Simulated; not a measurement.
# MgS: the cell at several levels of theory, part 2 of 4

The system is MgS (wurtzite), a generated structure that needn't be the ground state.

Plane waves.

## 3. Relaxation with r2SCAN

It starts from the cell of step 2.

The input, input.yaml:

```yaml
crystal:
  lattice:
    - [4.053779651, 0.0, 0.0]
    - [-2.0268898255, 3.5106761591, 0.0]
    - [0.0, 0.0, 6.4914992411]
  atoms:
    - { symbol: Mg, position: [0.3333333333, 0.6666666667, -0.0029409512] }
    - { symbol: Mg, position: [0.6666666667, 0.3333333333, 0.4970590488] }
    - { symbol: S, position: [0.3333333333, 0.6666666667, 0.3779409512] }
    - { symbol: S, position: [0.6666666667, 0.3333333333, 0.8779409512] }
kpoints:
  mp_grid: { grid: [6, 6, 4] }
hamiltonian:
  xc: r2scan
scf:
  occupations: { method: fermi_dirac, width: 0.02 }
relax:
  f_tol: 0.005
  cell: {}
output:
  write_density: true
  write_potential: true
  elf: true
  volumetric_format: npy
```

Command:

```
$ dft run input.yaml --threads 2 --pin off --max-ram 2211MiB --backend cpu --events-out ev --progress --plain --runs-dir out
```

Log:

```text
Warning: RAYON_NUM_THREADS=2 ignored (pool sized by the plan → 2); use --threads N
Engine: dft, aarch64-unknown-linux-gnu
Pseudopotentials: kind: paw
Pseudopotential: Mg, paw, valence charge 10, recommended cutoff 500 eV (meta_gga), Mg.paw
Pseudopotential: S, paw, valence charge 6, recommended cutoff 500 eV (meta_gga), S.paw
Functional definition: r2SCAN
  parameter k0 = 0.174
  parameter k1 = 0.065
  parameter a1 = 4.9479
  exchange = r2scan_x(k0 = k0, k1 = k1, a1 = a1)
  correlation = r2scan_c
Crystal: 4 atoms, lattice volume = 92.384 Å³
Basis set: ecut = 500 eV, 2333 PW (Γ), exchange–correlation on 120×120×192 points (64 copies of the dense FFT grid, shifted against one another)
Bands: 20, of which v1, the nominal top of the filled ones, is band 16 counted from 1 (15 counted from 0)
Symmetry: 12 space group operations
Space group: P63mc (ITA 186), of the structure as read, at distance tolerance 4.5e-5 Å
k-points: 21 of 144 (time reversal used)
Non-local potential: Mg, projectors of the file, l = 0: 3, l = 1: 2, l = 2: 1
Non-local potential: S, projectors of the file, l = 0: 2, l = 1: 2, l = 2: 2
PAW form: soft (Blöchl's): semilocal exchange-correlation on the pseudo side does not see the compensation charge
PAW frozen core: Mg, regenerated for the run's functional (the file was generated under x = pbe(κ = 0.804, μ = 0.2195149727645171), c = pbe(β = 0.06672455060314922))
PAW frozen core: S, regenerated for the run's functional (the file was generated under x = pbe(κ = 0.804, μ = 0.2195149727645171), c = pbe(β = 0.06672455060314922))
PAW one-centre angular grid: Mg, 302 points (default); XC on 224 Gauss nodes
PAW one-centre angular grid: S, 302 points (default); XC on 160 Gauss nodes
Initial density: superposition of atomic densities (neutral atoms: chi_scale 0, normalization atom), corrected by the library's trained network
Initial wavefunctions: pseudopotential atomic-orbital guess
Functional: x = r2scan, c = r2scan; τ floored in thin density (d = 2e-4 eV/Å³)
SCF iter   1: F=—  HF=-5671.003905 eV  |F-HF|=—  |Δ(HF+E_count)|=         —  Δρ=6.06e-3  dr2=1.27e-2  dr2_τ=1.29e-2  ethr=1.77e-3  ⟨swp⟩=6.0  Hψ=2228  notcnv=0
preconditioner: auto → Resta (q_TF=auto, 2.286 Å⁻¹)  ε∞=3.2  [insulator: Δε(μ)=4.012 eV  Ē_g=10.487 eV  σ=0.020 eV  W_gap=1.00  n_scr=22 (ndim 8)  ℏωp=15.5 eV  f_vac=0.039  D(μ)=0.00/eV (n_scr^D=0)  ε∞_Penn≈3.2]
SCF iter   2: F=—  HF=-5671.055883 eV  |F-HF|=—  |Δ(HF+E_count)|=   5.20e-2  Δρ=2.81e-3  dr2=4.28e-3  dr2_τ=1.20e-4  ethr=3.98e-5  ⟨swp⟩=3.0  Hψ=1092  notcnv=0
SCF iter   3: F=—  HF=-5671.056334 eV  |F-HF|=—  |Δ(HF+E_count)|=   4.51e-4  Δρ=7.86e-4  dr2=5.13e-4  dr2_τ=1.33e-5  ethr=1.34e-5  ⟨swp⟩=3.0  Hψ=692  notcnv=0
SCF iter   4: F=—  HF=-5671.056368 eV  |F-HF|=—  |Δ(HF+E_count)|=   3.41e-5  Δρ=9.55e-5  dr2=1.38e-5  dr2_τ=7.05e-7  ethr=1.60e-6  ⟨swp⟩=1.0  Hψ=420  notcnv=0
SCF iter   5: F=—  HF=-5671.056372 eV  |F-HF|=—  |Δ(HF+E_count)|=   3.79e-6  Δρ=2.58e-5  dr2=6.79e-7  dr2_τ=5.72e-8  ethr=4.30e-8  ⟨swp⟩=2.0  Hψ=582  notcnv=0
SCF iter   6: F=-5671.056372 eV  HF=-5671.056372 eV  |F-HF|=1.50e-8  |Δ(HF+E_count)|=   1.91e-7  Δρ=4.75e-6  dr2=2.31e-8  dr2_τ=6.40e-10  ethr=3.13e-10  ⟨swp⟩=9.0  Hψ=3026  notcnv=0
SCF 1 converged in 6 iterations: F = -5671.056372 eV  dr2 = 2.31e-8
relax step   1: F+E_penalty+E_count = -5671.05637224 eV  Δ(F+E_penalty+E_count) = +0.000e0 eV  max|allowed force component| = 4.579e-3 eV/Å  Δτ_max = 0.0000 Å  P = -1.044 GPa  Ω = 92.384 Å³  (6 SCF iters, dr2 threshold 1.00e-7 eV, accepted)
Crystal: 4 atoms, lattice volume = 91.123 Å³
Basis set: ecut = 500 eV, 2321 PW (Γ), exchange–correlation on 120×120×192 points (64 copies of the dense FFT grid, shifted against one another)
Initial density: handed on by an earlier stage of this run
Initial wavefunctions: those handed on with the density
iter 1 solved again at ethr=1.24e-6 eV; its pass at ethr=3.10e-3 eV (dr2=3.97e-4 eV) is discarded
SCF iter   1: F=—  HF=-5671.060403 eV  |F-HF|=—  |Δ(HF+E_count)|=         —  Δρ=4.77e-4  dr2=3.84e-4  dr2_τ=5.52e-4  ethr=1.24e-6  ⟨swp⟩=2.0  Hψ=2327  notcnv=0
preconditioner: auto → Resta (q_TF=auto, 2.292 Å⁻¹)  ε∞=3.2  [insulator: Δε(μ)=4.123 eV  Ē_g=10.534 eV  σ=0.020 eV  W_gap=1.00  n_scr=22 (ndim 8)  ℏωp=15.6 eV  f_vac=0.036  D(μ)=0.00/eV (n_scr^D=0)  ε∞_Penn≈3.2]
SCF iter   2: F=—  HF=-5671.061721 eV  |F-HF|=—  |Δ(HF+E_count)|=   1.32e-3  Δρ=2.92e-4  dr2=1.49e-4  dr2_τ=1.56e-6  ethr=1.20e-6  ⟨swp⟩=2.0  Hψ=672  notcnv=0
SCF iter   3: F=—  HF=-5671.061716 eV  |F-HF|=—  |Δ(HF+E_count)|=   4.71e-6  Δρ=6.48e-5  dr2=5.58e-6  dr2_τ=1.14e-7  ethr=4.66e-7  ⟨swp⟩=2.8  Hψ=686  notcnv=0
SCF iter   4: F=—  HF=-5671.061718 eV  |F-HF|=—  |Δ(HF+E_count)|=   2.27e-6  Δρ=1.68e-5  dr2=4.47e-7  dr2_τ=3.11e-8  ethr=1.74e-8  ⟨swp⟩=2.1  Hψ=534  notcnv=0
SCF iter   5: F=-5671.061719 eV  HF=-5671.061718 eV  |F-HF|=1.49e-8  |Δ(HF+E_count)|=   1.38e-7  Δρ=4.78e-6  dr2=1.91e-8  dr2_τ=5.99e-10  ethr=1.25e-9  ⟨swp⟩=8.9  Hψ=2856  notcnv=0
SCF 2 converged in 5 iterations: F = -5671.061719 eV  dr2 = 1.91e-8
relax step   2: F+E_penalty+E_count = -5671.06171851 eV  Δ(F+E_penalty+E_count) = -5.346e-3 eV  max|allowed force component| = 1.121e-3 eV/Å  Δτ_max = 0.0002 Å  P = -0.257 GPa  Ω = 91.123 Å³  energy of the carried Pulay correction = +1.851e-4 eV  (5 SCF iters, dr2 threshold 4.00e-7 eV, accepted)
Crystal: 4 atoms, lattice volume = 90.719 Å³
iter 1 solved again at ethr=1.33e-7 eV; its pass at ethr=3.10e-3 eV (dr2=4.26e-5 eV) is discarded
SCF iter   1: F=—  HF=-5671.061956 eV  |F-HF|=—  |Δ(HF+E_count)|=         —  Δρ=1.55e-4  dr2=4.09e-5  dr2_τ=5.86e-5  ethr=1.33e-7  ⟨swp⟩=2.0  Hψ=2274  notcnv=0
preconditioner: auto → Resta (q_TF=auto, 2.293 Å⁻¹)  ε∞=3.2  [insulator: Δε(μ)=4.148 eV  Ē_g=10.548 eV  σ=0.020 eV  W_gap=1.00  n_scr=22 (ndim 8)  ℏωp=15.6 eV  f_vac=0.037  D(μ)=0.00/eV (n_scr^D=0)  ε∞_Penn≈3.2]
SCF iter   2: F=—  HF=-5671.062097 eV  |F-HF|=—  |Δ(HF+E_count)|=   1.40e-4  Δρ=9.54e-5  dr2=1.61e-5  dr2_τ=1.60e-7  ethr=1.28e-7  ⟨swp⟩=2.0  Hψ=603  notcnv=0
SCF iter   3: F=—  HF=-5671.062096 eV  |F-HF|=—  |Δ(HF+E_count)|=   5.55e-7  Δρ=2.18e-5  dr2=6.17e-7  dr2_τ=1.36e-8  ethr=5.03e-8  ⟨swp⟩=2.7  Hψ=673  notcnv=0
SCF iter   4: F=-5671.062096 eV  HF=-5671.062096 eV  |F-HF|=1.43e-8  |Δ(HF+E_count)|=   2.67e-7  Δρ=5.84e-6  dr2=5.34e-8  dr2_τ=3.93e-9  ethr=5.53e-10  ⟨swp⟩=9.0  Hψ=2670  notcnv=0
SCF 3 converged in 4 iterations: F = -5671.062096 eV  dr2 = 5.34e-8
relax step   3: F+E_penalty+E_count = -5671.06209636 eV  Δ(F+E_penalty+E_count) = -3.779e-4 eV  max|allowed force component| = 3.263e-4 eV/Å  Δτ_max = 0.0002 Å  P = +0.007 GPa  Ω = 90.719 Å³  energy of the carried Pulay correction = +2.452e-4 eV  (4 SCF iters, dr2 threshold 1.77e-7 eV, accepted)
Initial wavefunctions: pseudopotential atomic-orbital guess (no wavefunctions were taken with the density)
iter 1 solved again at ethr=1.99e-8 eV; its pass at ethr=3.10e-3 eV (dr2=6.38e-6 eV) is discarded
SCF iter   1: F=—  HF=-5671.061848 eV  |F-HF|=—  |Δ(HF+E_count)|=         —  Δρ=1.31e-5  dr2=6.20e-8  dr2_τ=1.13e-7  ethr=1.99e-8  ⟨swp⟩=3.4  Hψ=3424  notcnv=0
preconditioner: auto → Resta (q_TF=auto, 2.293 Å⁻¹)  ε∞=3.2  [insulator: Δε(μ)=4.148 eV  Ē_g=10.545 eV  σ=0.020 eV  W_gap=1.00  n_scr=22 (ndim 8)  ℏωp=15.6 eV  f_vac=0.038  D(μ)=0.00/eV (n_scr^D=0)  ε∞_Penn≈3.2]
SCF iter   2: F=—  HF=-5671.061849 eV  |F-HF|=—  |Δ(HF+E_count)|=   6.93e-7  Δρ=7.18e-6  dr2=2.73e-8  dr2_τ=6.44e-9  ethr=1.94e-10  ⟨swp⟩=2.1  Hψ=636  notcnv=0
SCF iter   3: F=—  HF=-5671.061849 eV  |F-HF|=—  |Δ(HF+E_count)|=   3.98e-8  Δρ=9.16e-7  dr2=9.22e-10  dr2_τ=8.90e-11  ethr=8.52e-11  ⟨swp⟩=2.0  Hψ=588  notcnv=0
SCF iter   4: F=-5671.061849 eV  HF=-5671.061849 eV  |F-HF|=1.36e-10  |Δ(HF+E_count)|=  5.27e-10  Δρ=3.83e-7  dr2=3.59e-11  dr2_τ=2.71e-11  ethr=1.00e-12  ⟨swp⟩=5.0  Hψ=2144  notcnv=0
SCF 4 converged in 4 iterations: F = -5671.061849 eV  dr2 = 3.59e-11
relax step   4: F+E_penalty+E_count = -5671.06184904 eV  Δ(F+E_penalty+E_count) = +2.473e-4 eV  max|allowed force component| = 3.350e-4 eV/Å  Δτ_max = 0.0000 Å  P = +0.007 GPa  Ω = 90.719 Å³  stress off target by 1.01e-2 GPa  SCF on the basis re-selected at this cell (its energy is not comparable with the rows above)  (4 SCF iters)
basis re-selected at this cell: Δ(F+E_penalty+E_count) = +2.473e-4 eV, ΔP = -0.000 GPa vs the last step (what re-selecting the basis moved, of the pressure what is left beyond the Pulay correction that the steps carried, after the strain that the cell walked since its last selection, with what the two solves' SCF thresholds leave and, on support functions, any second-order correction that the steps lacked; it is no measure of the basis error at this ecutwfc). This SCF's stress stands 1.01e-2 GPa from its target on what of the cell is left free (relax.cell.stress_tol is 5.00e-2 GPa) and its largest allowed force component is 3.35e-4 eV/Å (relax.f_tol is 5.00e-3 eV/Å): within both
SCF converged after 4 iterations
Free energy (F): -5671.061849 eV
Harris-Foulkes:  -5671.061849 eV  (|F-HF|=1.36e-10)
Internal energy: -5671.061849 eV  (E = F + TS)
E sigma→0 (E₀):  -5671.061849 eV
Fermi energy:    5.012476 eV
--- Per-component energies (eV) ---
  E_band       = -775.280112
  E_kinetic    = 367.021845
  E_local      = -3774.978505  (includes V_loc(G=0)·N_el)
  E_nonlocal   = 247.432016
  E_hartree    = 1369.405460
  E_xc         = -239.975966
  E_vxc        = -270.814556  (∫ρ·V_xc dr)
  E_paw        = -1811.692620  (= ΣΔE_a)
  E_vpaw       = -96.980871  (= ΣTr[D̂ρ^β])
  E_aug_tail   = -0.000000  (compensation charges beyond the density's cutoff)
  E_vtau       = 14.229063  (kinetic-family band-sum trace: ∫τ·v_τ [+ j·A + Jᵃ·Aᵃ] dr)
  E_ewald      = -1828.002129
  E_core_change = -0.271950  (= ΣΔE_core)
  E_smearing   = -0.000000  (= −TS)
  E_closure    = 0.000000  (closes the sum)
  Σ components = -5671.061849   (vs F -5671.061849, Δ=0.00e0)
--- Forces (eV/Å), atoms counted from 1 ---
  atom   1  Mg     0.00000000    -0.00000000     0.00039059
  atom   2  Mg     0.00000000     0.00000000     0.00039059
  atom   3  S      0.00000000    -0.00000000    -0.00027943
  atom   4  S     -0.00000000     0.00000000    -0.00027943
  max |Σ_I F_I| component: 2.22e-4 eV/Å
--- Stress (GPa, compression-positive) ---
        0.005609      -0.000000      -0.000000
        0.000000       0.005609       0.000000
       -0.000000       0.000000       0.010131
  P = ⅓ Tr σ = 0.0071 GPa (0.071 kbar)
--- Band table (eV; the first three rows and the last of 21) ---
  k-point 0: bands = ["-73.6844", "-73.6843", "-38.7910", "-38.7882", "-38.7848", "-38.7848", "-38.7844", "-38.7844", "-8.9119", "-8.1684", "-0.2854", "2.4062", "2.4062", "2.8213", "2.8213", "2.9384", "7.0859", "8.3591", "11.0674", "11.0674"]
  k-point 1: bands = ["-73.6844", "-73.6843", "-38.7906", "-38.7886", "-38.7848", "-38.7848", "-38.7844", "-38.7844", "-8.8164", "-8.2934", "0.0833", "2.2601", "2.4637", "2.4637", "2.7570", "2.7570", "7.7483", "8.4994", "11.0183", "11.0183"]
  k-point 2: bands = ["-73.6844", "-73.6844", "-38.7896", "-38.7896", "-38.7846", "-38.7846", "-38.7846", "-38.7846", "-8.5693", "-8.5693", "1.0515", "1.0515", "2.6070", "2.6070", "2.6070", "2.6070", "8.5601", "8.5601", "11.2004", "11.2004"]
  k-point 20: bands = ["-73.6843", "-73.6843", "-38.7896", "-38.7896", "-38.7860", "-38.7860", "-38.7857", "-38.7857", "-8.0357", "-8.0357", "0.1880", "0.1880", "0.9520", "0.9520", "2.4203", "2.4203", "9.3702", "9.3702", "9.8095", "9.8095"]
--- Relaxed structure (3 steps of the walk, 3 accepted, 1 SCFs on fresh bases) ---
  F+E_penalty+E_count = -5671.06184904 eV   max|allowed force component| = 3.350e-4 eV/Å   (the final SCF, on the basis selected at the relaxed cell)
  cell:  # Å, volume = 90.7194 Å³
    - [4.0286257647631345, 9.308807884097875e-19, 1.6694704158355088e-33]
    - [-2.0143128823815672, 3.4888922546253864, -2.0811177863488935e-33]
    - [3.4108869542729096e-33, -6.453029372948748e-34, 6.45439367153097]
  atoms:
    - { symbol: Mg, position: [0.33333333333333326, 0.6666666666666665, -0.002872702662569904] }
    - { symbol: Mg, position: [0.6666666666666665, 0.33333333333333326, 0.4971272973374301] }
    - { symbol: S, position: [0.33333333333333326, 0.6666666666666665, 0.37787270266256984] }
    - { symbol: S, position: [0.6666666666666665, 0.33333333333333326, 0.8778727026625698] }
```

Run time: 17 s. Hardware: 2 threads of Arm Neoverse V1, shared host; peak memory 0.45 GiB.

The steps:

```tsv
step	energy change (meV/atom)	largest force (eV/Å)	pressure (GPa)	volume (Å³/atom)
1	0.0	0.0046	-1.04	23.096
2	-1.3	0.0011	-0.26	22.781
3	-1.4	0.0003	0.01	22.680
4	-1.4	0.0003	0.01	22.680
```

Step 4 solves the same cell on a plane-wave basis chosen anew, so the energy can jump there without a move.

The table lists every geometry solved, with passes on a fresh basis, whose energies don't compare exactly with the rows above.

```
                       before   after   change
                a (Å)   4.054   4.029  -0.62 %
                c (Å)   6.491   6.454  -0.57 %
     volume (Å³/atom)  23.096  22.680  -1.80 %
shortest distance (Å)   2.465   2.450  -0.60 %
          space group  P6_3mc  P6_3mc     same
```

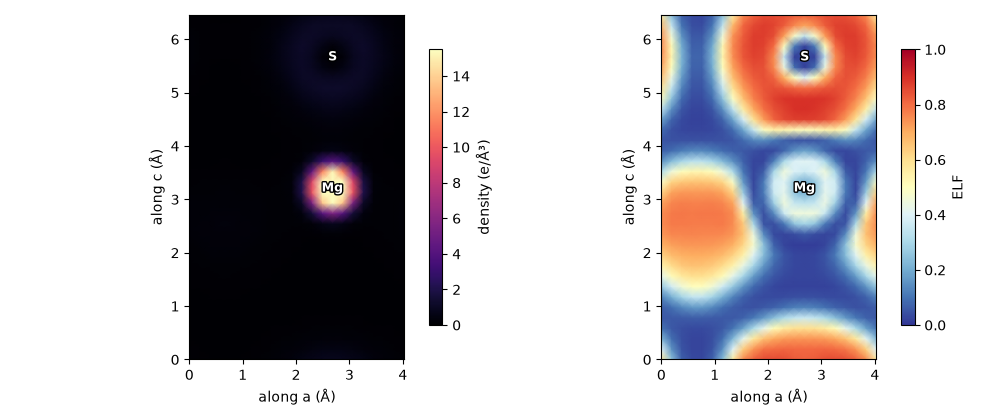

Density (left) and ELF (right) in a lattice plane of the grid's cell (edges 4.03 and 6.45 Å, at 0.333 of the third edge), which holds Mg and S. Only atoms in the plane are labelled; the density scale stops at 15.49 e/Å³. Both are smooth fields of the valence electrons: close to the nuclei they are not physical.

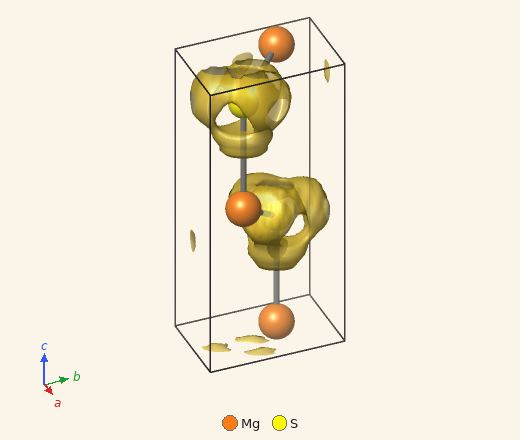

Surface of ELF = 0.85, drawn in one cell.

Outside the cores ELF peaks at 0.91 on the S–Mg line, 0.9 Å from S.

(Continued in part 3 of 4.)
